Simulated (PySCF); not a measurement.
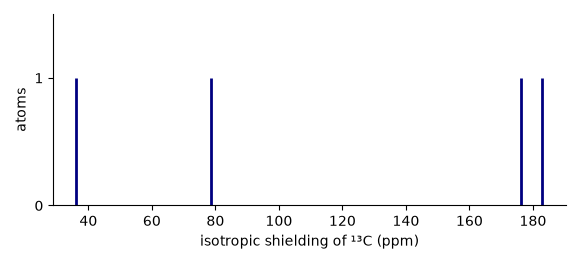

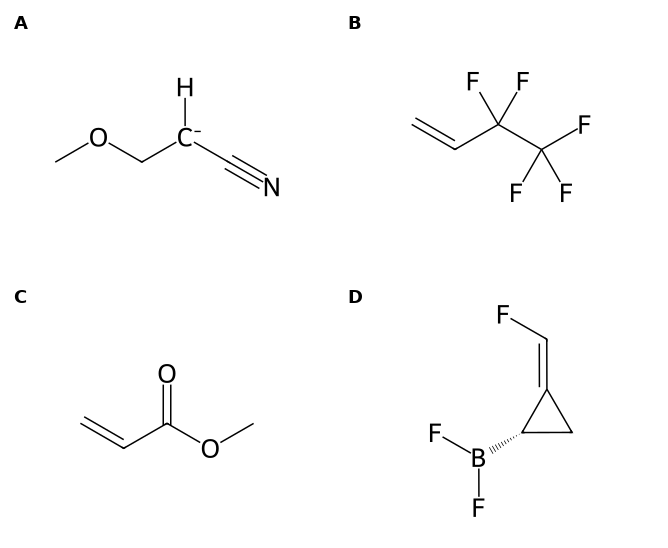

The sticks are computed shieldings of one of the molecules, for one fixed geometry (GFN2-xTB) with near-equal lines merged to their mean. Low shielding means a high chemical shift. Method: GIAO PBE0/pcSseg-1 NMR shielding, non-relativistic, gas phase (PySCF 2.14.0).

Question: Match the spectrum to a structure.

Answer: D, `F/C=C1/C[C@@H]1B(F)F`. Its 4 C atoms give lines at 36.3, 78.6, 176.1, 182.9 ppm.

The geometry is semi-empirical. Around B such bond lengths and angles can be off by a tenth of an ångström or more and by several degrees, and values that hang on the shape move with them.

Cost: 4 timed runs behind this (PBE0/pcSseg-1 NMR shielding; inputs of 12 atoms) took 10 to 17 s of wall time each, on one thread (processor not recorded).
